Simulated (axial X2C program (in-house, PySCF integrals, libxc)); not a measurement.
Relativistic diatomic calculation for SgSi

System: SgSi, single determinant with Ω = 1. The distance is the PBE0 minimum at charge 0.
Method: expectation values, HF and Kohn-Sham, two-component X2C with atomic mean-field Coulomb and Gaunt terms, Sg dyall-cv3z, Si dyall-v3z (cores contracted) (axial X2C program (in-house, PySCF integrals, libxc)).

Input file:
```
{"zs": [106, 14], "q": 0, "bas": ["dyall-cv3z", "dyall-v3z"], "r0": 2.59, "levels": ["PBE0", "HF", "BP86", "LDA", "B3LYP"], "nst": 3}
```

The line is the task of a batch: nuclear charges, charge, bases, the levels to run, a first guess of the distance and further settings. This report covers the levels named above. The log is that of the reference distance, started from orbitals converged before.

Hardware: 1 thread of Arm Neoverse V2, 24 GiB of memory available, shared host.

Launched within a batch (the task file carries these settings):
```bash
python <driver script> task.json out
```

Log:
```
two-component X2C + atomic mean field  PBE0
basis functions 268  fitting functions 1240  grid points 5080
iter        total energy     max residual
   1     -40956.761594553     1.18e-05
   2     -40956.761594556     9.15e-06
converged
one-electron -55878.95664001  Coulomb 15299.32880078  exact exchange -162.68106143  xc functional -501.20784893  nuclear repulsion 337.76300258  atomic mean-field constant -51.00784755
```

Expectation values by level of theory:

```tsv
quantity	PBE0	HF	BP86	LDA	B3LYP
effective field for an electron dipole moment (GV/cm)	37.9	850	18.7	27.7	3.03
field gradient at the first nucleus (a.u.)	−5.58	−7.29	−6.75	−6.61	−5.68
field gradient at the second nucleus (a.u.)	−0.319	−0.390	−0.268	−0.289	−0.347
A∥/gI, first nucleus (MHz)	−2030	−11500	−1010	−749	−1100
A∥/gI, second nucleus (MHz)	−70.3	−52.8	−68.8	−73.6	−70.6
```

Each column comes from one determinant with 2 or more unpaired spinors, which can mix states, in a basis with contracted cores. The levels disagree widely: the effective field runs from 3.03 to 850 GV/cm and A∥/gI at the first nucleus runs from −11500 to −749 MHz. They may not all have settled in the same state, and these values aren't reliable properties of the molecule.

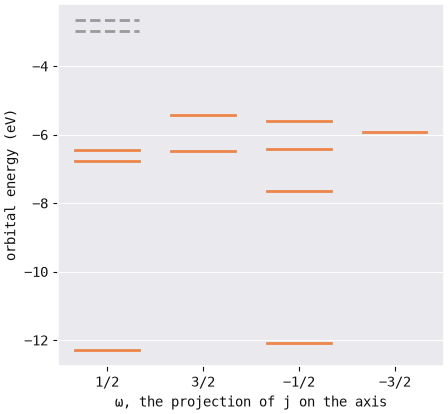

Figure 1. Orbital energies (PBE0) near the frontier at 2.33 Å, filled (solid) and empty (dashed). The highest filled spinor (3/2; 48 % Sg d, 42 % Si p) lies at −5.43 eV, the lowest empty one (1/2; 44 % Sg d, 24 % Si p) at −2.99 eV.

Key numbers:

```tsv
quantity	value
outcome	converged; the levels of theory disagree widely
wall time	9.2 s
peak memory	0.52 GiB
```
